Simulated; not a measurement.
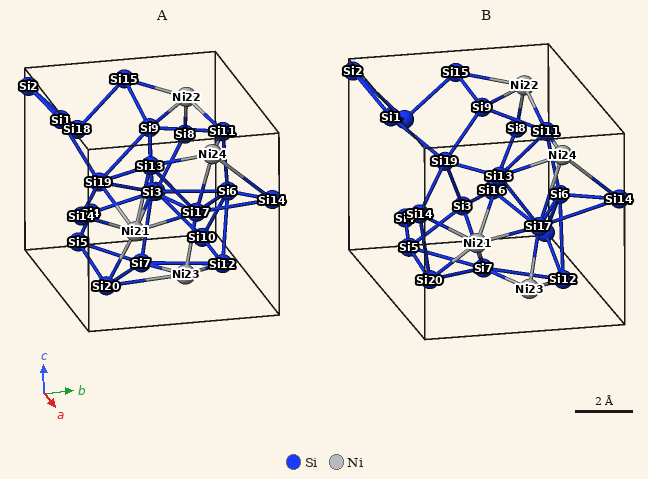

Two geometries of an amorphous cell of composition Si5Ni (coarse preliminary run), drawn at one scale. One is the start of a relaxation, the other its converged end. A ball-and-stick model of the cell of the calculation (origin shifted), seen from a free direction.

All numbers below come from DFT PBE, scalar-relativistic, plane waves, PAW. Set-up: plane-wave cutoff 420 eV; k-point mesh 2 × 2 × 2; occupations gaussian; smearing width 0.1 eV; mesh shifted by (0.5, 0.5, 0.5); no spin polarisation; cell and atoms relaxed; force threshold 0.04 eV/Å; at most 70 steps.

Q: Which of the two is the end point?

A: Structure B is the relaxed one. Case: the last frame of the dynamics. After 15 accepted moves (17 points after the start) the energy has fallen by 129 meV per atom. Largest force component: 1.3 eV/Å at the start, 0.038 eV/Å at the end. The pressure goes from 4.42 to 0.09 GPa. The line search rejected the trial step at point 13 of the run, counted from 0. The SCF was repeated once at an unchanged geometry on a basis and grid sized afresh for the cell, which shifted the energy by 0.9 meV per atom at most. The atom that moves furthest relative to the cell is Si3 (1.06 Å along [−1 −2 −2]). Largest moves by element: Si 1.06 Å, Ni 0.42 Å. Cell: a 7.162 → 7.319 Å (+2.2 %), b 7.140 → 7.338 Å (+2.8 %), c 7.068 → 7.282 Å (+3.0 %), α 93.6° → 92.0°, β 90.4° → 95.2°, γ 90.8° → 84.2°. Volume +7.4 %. Among the contacts that change: Si3–Si9 2.373 → 3.727 Å, Si6–Si19 2.391 → 3.504 Å, Si3–Si17 2.532 → 3.603 Å, Si5–Si19 2.918 → 3.914 Å. Among the angles between lasting bonds that change: Si3–Si19–Si9 55.8° → 102.3°, Si3–Si7–Ni23 86.1° → 131.5°, Si1–Si19–Si13 103.5° → 144.5°.

Limits of the set-up: the periodic images lie only 7.1 Å apart, so the values are limited by the cell's size; an element that often carries a moment was run without spin polarisation.

The PBE cell relaxation behind this (24 atoms in its input) took 6.9 min on 2 threads of Intel Xeon at 2.5 GHz (Skylake/Cascade Lake), with a peak memory of 0.77 GiB. Command: `dft run input.yaml --threads 2 --pin off --max-ram 5120MiB --backend cpu --events-out ev --progress --plain --runs-dir out`. The host was shared, and the program was a development build.
